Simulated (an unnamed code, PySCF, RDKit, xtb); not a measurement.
# CH7BSiSn: from the formula to a structure, part 3 of 3

Given the formula CH7BSiSn and nothing else, which arrangement of the atoms is the most stable in the gas at 298.15 K, and what are its properties?

xtb, the unnamed code and PySCF; isolated molecules. The steps go on from the part before.

## 14. Frequencies after a tight-binding relaxation (GFN2-xTB)

The input, start.xyz:

```xyz
11
c909b
C      1.495714    -0.927665     1.230984
B      0.145545    -1.455875     0.815803
Si     1.632117     0.662947     2.143316
Sn     1.397468     0.464133    -0.729397
H     -0.851113    -0.777264     0.990217
H      0.019094    -2.529873     0.264929
H      0.516880     1.009336     3.067342
H      2.964125     1.008791     2.710462
H      2.397492    -1.547940     1.158322
H      1.404244     1.748235     0.998789
H      3.164859     0.547226    -0.530239
```

Launch:

```bash
$ xtb start.xyz --gfn 2 --ohess tight
```

Log, shortened:

```text
[...]
         ::                     SUMMARY                     ::
         :::::::::::::::::::::::::::::::::::::::::::::::::::::
         :: total energy             -10.751501005175 Eh    ::
         :: gradient norm              0.000348296029 Eh/a0 ::
         :: HOMO-LUMO gap              2.486107232562 eV    ::
         ::.................................................::
         :: SCC energy               -10.846696806728 Eh    ::
         :: -> isotropic ES            0.035487156953 Eh    ::
         :: -> anisotropic ES          0.010702100115 Eh    ::
         :: -> anisotropic XC          0.001480573548 Eh    ::
         :: -> dispersion             -0.008707188353 Eh    ::
         :: repulsion energy           0.095195801553 Eh    ::
         :: add. restraining           0.000000000000 Eh    ::
         :: total charge               0.000000000000 e     ::
         :::::::::::::::::::::::::::::::::::::::::::::::::::::
[...]
          | TOTAL ENERGY              -10.751501005180 Eh   |
          | TOTAL ENTHALPY            -10.678728350613 Eh   |
          | TOTAL FREE ENERGY         -10.721799240580 Eh   |
          | GRADIENT NORM               0.000348321572 Eh/α |
[...]
```

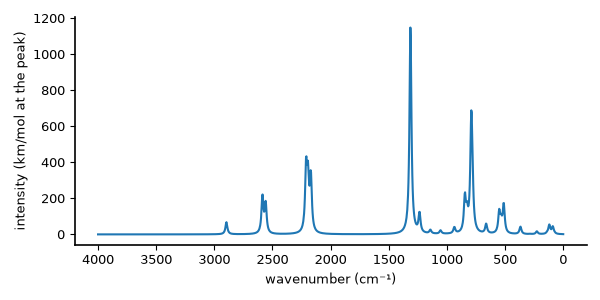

Harmonic infrared spectrum, unscaled, lines broadened by 10 cm⁻¹.

## 15. Electronic excitations (TD-PBE0/def2-SVPD)

An in-house driver calls PySCF's response routines at TD-PBE0/def2-SVPD; it has no typed input.

Log:

```text
coarse grid: 42104 points
cycle   1  E = -567.3612476015  dE = -1.994e+01  |g| = 3.094e+00  |ddm| = 1.424e+01
cycle   2  E = -499.0238345727  dE =  6.834e+01  |g| = 8.803e+00  |ddm| = 7.764e+01
cycle   3  E = -570.3068849281  dE = -7.128e+01  |g| = 9.535e-01  |ddm| = 7.730e+01
cycle   4  E = -570.4578482734  dE = -1.510e-01  |g| = 5.206e-01  |ddm| = 2.704e+00
cycle   5  E = -570.5609944181  dE = -1.031e-01  |g| = 1.869e-01  |ddm| = 1.211e+00
cycle   6  E = -570.5727873790  dE = -1.179e-02  |g| = 9.470e-02  |ddm| = 5.425e-01
cycle   7  E = -570.5761021387  dE = -3.315e-03  |g| = 2.629e-02  |ddm| = 1.744e-01
cycle   8  E = -570.5763167928  dE = -2.147e-04  |g| = 8.210e-03  |ddm| = 4.877e-02
cycle   9  E = -570.5763359461  dE = -1.915e-05  |g| = 1.536e-03  |ddm| = 1.330e-02
cycle  10  E = -570.5763367154  dE = -7.693e-07  |g| = 5.799e-04  |ddm| = 3.389e-03
final grid: 85992 points
cycle  11  E = -570.5762985137  dE = -3.512e-08  |g| = 6.689e-04  |ddm| = 6.482e-03
cycle  12  E = -570.5762984387  dE =  7.502e-08  |g| = 8.137e-04  |ddm| = 2.587e-03
cycle  13  E = -570.5762986761  dE = -2.374e-07  |g| = 8.277e-05  |ddm| = 1.406e-03
cycle  14  E = -570.5762986781  dE = -2.033e-09  |g| = 1.620e-05  |ddm| = 1.474e-04
cycle  15  E = -570.5762986782  dE = -7.935e-11  |g| = 4.003e-06  |ddm| = 3.254e-05
converged SCF energy = -570.5762986782

Static polarisability (au): isotropic 103.211, principal 85.704 106.746 117.184

Singlet excitations
state   eV       nm        f      main configurations
  1   3.7920    327.0   0.01893   H->L 0.99
  2   4.5068    275.1   0.00289   H-1->L 0.96
  3   5.2406    236.6   0.01700   H->L+2 0.62, H->L+1 0.22, H-2->L 0.14
  4   5.2912    234.3   0.00758   H-2->L 0.84, H->L+2 0.13
  5   5.3837    230.3   0.16789   H->L+1 0.62, H->L+2 0.23
  6   5.9937    206.9   0.00190   H-1->L+1 0.69, H->L+3 0.22
  7   6.1880    200.4   0.05742   H->L+3 0.41, H-3->L 0.25, H-1->L+2 0.20
  8   6.2126    199.6   0.01780   H-2->L+1 0.42, H-3->L 0.20, H-2->L+2 0.19

Triplet excitations (Tamm-Dancoff, eV): 2.8959 4.0719 4.2858
```

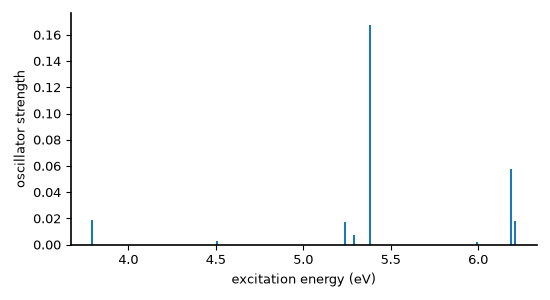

Vertical excitations as sticks.

The roots found:

```csv
excited state,energy (eV),strength
1,3.792,0.0189
2,4.507,0.0029
3,5.241,0.0170
4,5.291,0.0076
5,5.384,0.1679
6,5.994,0.0019
7,6.188,0.0574
8,6.213,0.0178
```

## 16. The cation at the same geometry (PBE0/def2-TZVPD)

The input, input.yaml:

```yaml
crystal:
  periodic: [false, false, false]
  atoms:
    - {symbol: C, position_ang: [1.495714, -0.927665, 1.230984]}
    - {symbol: B, position_ang: [0.145545, -1.455875, 0.815803]}
    - {symbol: Si, position_ang: [1.632117, 0.662947, 2.143316]}
    - {symbol: Sn, position_ang: [1.397468, 0.464133, -0.729397]}
    - {symbol: H, position_ang: [-0.851113, -0.777264, 0.990217]}
    - {symbol: H, position_ang: [0.019094, -2.529873, 0.264929]}
    - {symbol: H, position_ang: [0.516880, 1.009336, 3.067342]}
    - {symbol: H, position_ang: [2.964125, 1.008791, 2.710462]}
    - {symbol: H, position_ang: [2.397492, -1.547940, 1.158322]}
    - {symbol: H, position_ang: [1.404244, 1.748235, 0.998789]}
    - {symbol: H, position_ang: [3.164859, 0.547226, -0.530239]}
basis:
  gaussian: {orbitals: def2-TZVPD}
total_charge: 1
magnetization: {spin_polarized: true, initial_magnetization: 1}
hamiltonian: {xc: pbe0}
```

Launch:

```bash
$ dft run input.yaml --threads 2 --pin off --max-ram 4350MiB --events-out events.jsonl --progress --plain --runs-dir runs
```

Log, shortened:

```text
Warning: RAYON_NUM_THREADS=2 ignored (pool sized by the plan → 2); use --threads N
Functional definition: PBE0
  name "PBE0"
[...]
1480 factors; their error is unknown
[...]
mean field -15522.17848458 eV, -570.4295379978 hartree, gradient 3.4e-5 eV, S^2 0.765627; 4 other end points of the search recorded, 0 dependent functions left out
reference -15522.17852657 eV, -570.4295395411 hartree; 27, 26 occupied and 209, 210 virtual orbitals, 1480 factors
Total energy: -15522.17852657 eV, -570.4295395411 hartree
```

Wall time 16 s (2 threads of Arm Neoverse V2, shared host); peak memory 0.86 GiB.

Difference from the parent: 8.77 eV.

## 17. The anion at the same geometry (PBE0/def2-TZVPD)

input.yaml: that of step 16 with these lines changed.

```diff
@@ -16,4 +16,5 @@
   gaussian: {orbitals: def2-TZVPD}
-total_charge: 1
+total_charge: -1
 magnetization: {spin_polarized: true, initial_magnetization: 1}
 hamiltonian: {xc: pbe0}
+scf: {lower_state_search: "off"}
```

Launch:

```bash
$ dft run input.yaml --threads 2 --pin off --max-ram 4350MiB --events-out events.jsonl --progress --plain --runs-dir runs
```

Log, shortened:

```text
Warning: RAYON_NUM_THREADS=2 ignored (pool sized by the plan → 2); use --threads N
Functional definition: PBE0
  name "PBE0"
[...]
1480 factors; their error is unknown
[...]
mean field -15531.49058351 eV, -570.7717513214 hartree, gradient 6.8e-6 eV, S^2 0.754608; 0 other end points of the search recorded, 0 dependent functions left out
reference -15531.49063783 eV, -570.7717533178 hartree; 28, 27 occupied and 208, 209 virtual orbitals, 1480 factors
Total energy: -15531.49063783 eV, -570.7717533178 hartree
Checks for a lower state left out: stability, starts, cluster_reference, orbital_swaps, neighbouring_geometries, increment
```

It took 7.8 s on 2 threads of Arm Neoverse V2, shared host; peak memory 0.79 GiB.

Parent less the species with the added electron: 0.54 eV.

## 18. The triplet at the same geometry (PBE0/def2-TZVPD)

input.yaml: that of step 17 with these lines changed.

```diff
@@ -1 +1,3 @@
+basis:
+  gaussian: {orbitals: def2-TZVPD}
 crystal:
@@ -14,7 +16,4 @@
     - {symbol: H, position_ang: [3.164859, 0.547226, -0.530239]}
-basis:
-  gaussian: {orbitals: def2-TZVPD}
-total_charge: -1
-magnetization: {spin_polarized: true, initial_magnetization: 1}
-hamiltonian: {xc: pbe0}
-scf: {lower_state_search: "off"}
+magnetization: {spin_polarized: true, initial_magnetization: 2}
+total_charge: 0
+hamiltonian: {xc: {name: PBE0}}
```

Launch:

```bash
$ dft run input.yaml --threads 2 --pin off --max-ram 4350MiB --events-out events.jsonl --progress --plain --runs-dir runs
```

Log, shortened:

```text
Warning: RAYON_NUM_THREADS=2 ignored (pool sized by the plan → 2); use --threads N
Functional definition: PBE0
  name "PBE0"
[...]
1480 factors; their error is unknown
[...]
mean field -15528.01969298 eV, -570.6441984471 hartree, gradient 3.3e-5 eV, S^2 2.009735; 2 other end points of the search recorded, 0 dependent functions left out
reference -15528.01974166 eV, -570.6442002363 hartree; 28, 26 occupied and 208, 210 virtual orbitals, 1480 factors
Total energy: -15528.01974166 eV, -570.6442002363 hartree
```

It took 15 s on 2 threads of Arm Neoverse V2, shared host; peak memory 0.89 GiB.

It lies 2.93 eV above the singlet.

## 19. Results

The summary covers parts 1 to 3.

```
                                                       quantity                                                                     value
                                         lowest structure found                                  [BH2][CH]1[SiH2][H][SnH]1 ‡, singlet, C1
                                                  next finalist            [H]1[BH][CH2][SiH2][SnH]1 ‡, singlet, 1.3 kcal/mol higher in G
                      share at equilibrium, among the finalists                                                                    89.5 %
                                                         funnel  99 starts, 82 minima at GFN2-xTB, 20 screening runs, 6 relaxed, 4 ranked
harmonic wavenumbers, lowest and highest (PBE0-D3(BJ)/def2-SVP)                                                         120 and 3179 cm⁻¹
                            rotational constants, same geometry                                             0.1633, 0.06545, 0.05129 cm⁻¹
                                dipole moment (PBE0/def2-TZVPD)                                                                    1.50 D
                                  HOMO energy (PBE0/def2-TZVPD)                                                                  -6.96 eV
                                  LUMO energy (PBE0/def2-TZVPD)                                                                  -2.08 eV
                                HOMO–LUMO gap (PBE0/def2-TZVPD)                                                                   4.89 eV
                          lowest excitation (TD-PBE0/def2-SVPD)                                                       3.79 eV (f = 0.019)
                   strongest of the states computed, same level                                                       5.38 eV (f = 0.168)
            lowest triplet excitation, same level, Tamm-Dancoff                                                                   2.90 eV
                                     vertical ionisation energy                                                                   8.77 eV
                                     vertical electron affinity                                                                   0.54 eV
                                  vertical triplet less singlet                                                                  +2.93 eV
```

The lowest structure found is `[BH2][CH]1[SiH2][H][SnH]1` ‡. Its margin of 1.3 kcal/mol is inside the likely error of CCSD(T)/def2-SVP + MP2/def2-TZVPP - MP2/def2-SVP with harmonic terms (about 1.5 kcal/mol), so the order of the first two is not settled. The thermal terms turn the order: in electronic energy alone `[H]1[BH][CH2][SiH2][SnH]1` ‡ is lowest. HF/def2-SVP already puts its bonding pattern lowest among the structures in one piece; PBE0-D3(BJ)/def2-SVP and MP2/def2-SVP favour the singlet [H]1[BH][CH2][SiH2][SnH]1 ‡. Spin-orbit coupling, which matters for elements this heavy, is left out. 12 minima inside the window were never screened. Lowest found is not proven lowest: the search is finite, and each finalist counts with one conformer. Patterns outside the rules of the enumeration were met only by chance. The lowest isomer need not be the one that is made and kept in a bottle, which depends on barriers.

‡ marks the bonded skeleton alone, with all bonds drawn single: no Lewis structure was assigned that passes a check against the bond lengths.
